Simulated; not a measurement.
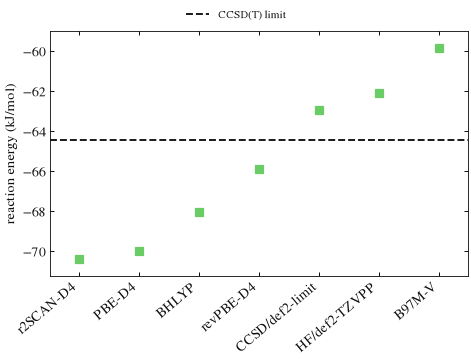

Electronic reaction energy of GeHCl ([Cl][GeH]) [singlet] + BH₃S₃ (SB(S)S) → GeHSCl ([SH][Ge][Cl]) [singlet] + BH₃S₂ (SBS) (SMILES in brackets) at several levels (functionals in def2-TZVPP unless a basis is named), isolated molecules at PBE0-D4 triple-zeta geometries, minima by their frequencies, no zero-point or thermal terms. The line is frozen-core CCSD(T) at the basis limit (MP2 extrapolated from triple and quadruple zeta, plus CCSD(T) less MP2 in a smaller set). No dispersion term is added to BHLYP.

> What do zero-point energy and temperature add?

Zero-point change 6.9 kJ/mol; at 298.15 K and 1 bar the CCSD(T) limit plus thermal terms gives an enthalpy of reaction of −58.7 and a free energy of −57.8 kJ/mol (harmonic PBE0-D4 modes, ideal gas).

> What range do the values span, the line included?

From −70.4 kJ/mol (r2SCAN-D4) to −59.8 kJ/mol (B97M-V).

Known limits of this run: no scalar relativity up to krypton; outer-core shells are correlated without core-valence functions, which makes the correlated values less sure.
